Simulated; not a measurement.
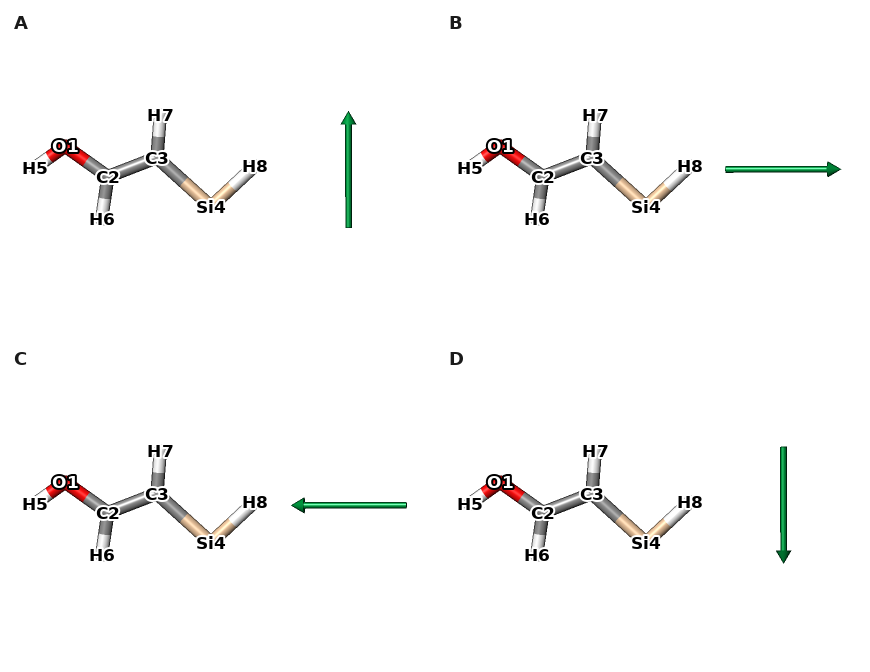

The same molecule four times, each with an arrow. The geometry was computed by an optimisation with PBE-D4/def2-SVP. No frequency run is at hand to confirm it as a minimum. Properties computed with RKS PBE-D4/def2-SVP.

> Which arrow points along the dipole moment, from the negative to the positive end?

C. The dipole moment is 3.74 D; it points from the side of H8 to the side of H5 (the outermost atoms at the two ends).

Time and hardware: the run behind this (8 atoms in its input) needed 12 s (wall time) on 2 threads of Arm Neoverse V1. The host was shared with other jobs. The program was a development build.
